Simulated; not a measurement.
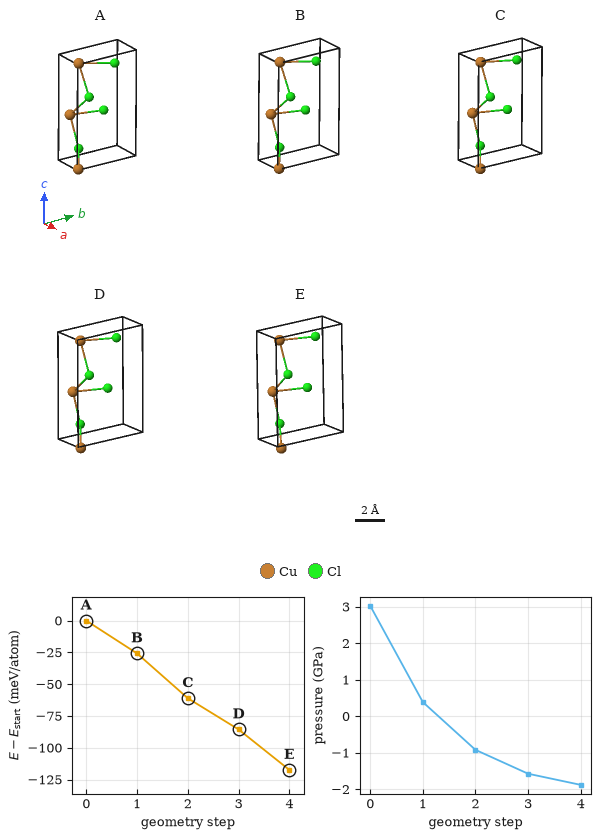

Frames of a relaxation of solid CuCl2 (a generated structure, set up in P1) (coarse preliminary run), marked on the history of the run. A ball-and-stick model of the cell of the calculation, reduced to other axes, seen slightly off an axis. Lengths and directions refer to the drawn axes.

Theory: DFT PBE, scalar-relativistic, plane waves, PAW. Set-up: plane-wave cutoff 420 eV; k-point mesh 6 × 6 × 6; occupations gaussian; smearing width 0.2 eV; no spin polarisation; cell and atoms relaxed; force threshold 0.025 eV/Å; at most 60 steps.

**What happens along the run?**

The run was cut off at its time limit before the relaxation converged, so the last structure is only a point on the way. A Cu atom moves most relative to the cell: 0.34 Å roughly along [−3 3 −2]. Largest moves by element: Cu 0.34 Å, Cl 0.27 Å. The drawn cell changes as follows: a 4.324 → 4.146 Å (−4.1 %), b 4.332 → 4.763 Å (+9.9 %), c 7.432 → 7.656 Å (+3.0 %), α 73.4° → 75.9°, β 89.2° → 85.4°, γ 60.4° → 61.0°; the volume changes by +11.7 %. Near-neighbour distances that change, for instance: Cl–Cu 2.895 → 3.664 Å, Cl–Cu 2.939 → 3.526 Å, Cl–Cu 2.667 → 3.233 Å, Cl–Cu 2.872 → 3.395 Å. Among the angles between lasting bonds that change: Cu–Cl–Cu 113.4° → 135.9°, Cl–Cu–Cl 113.4° → 135.9°, Cl–Cu–Cl 175.2° → 154.9°. The space group stays P1 (No. 1). After 4 geometry steps the energy has fallen by 117 meV per atom. The largest force component goes from 0.49 to 0.7 eV/Å. Pressure: 3.03 GPa at the start and −1.88 GPa at the end. The run took 5.3 min on 1 thread of Arm Neoverse V2, with other jobs on the host, peak memory 0.6 GiB. From step 0 to 1: Cl atoms move most (0.13 Å), volume +4.7 %, energy −25.8 meV per atom. From step 1 to 2: a Cl atom moves most (0.12 Å), volume +3.6 %, energy −35.3 meV per atom. From step 2 to 3: a Cu atom moves most (0.07 Å), volume +2.1 %, energy −24.6 meV per atom. From step 3 to 4: a Cu atom moves most (0.08 Å), volume +0.9 %, energy −31.8 meV per atom.
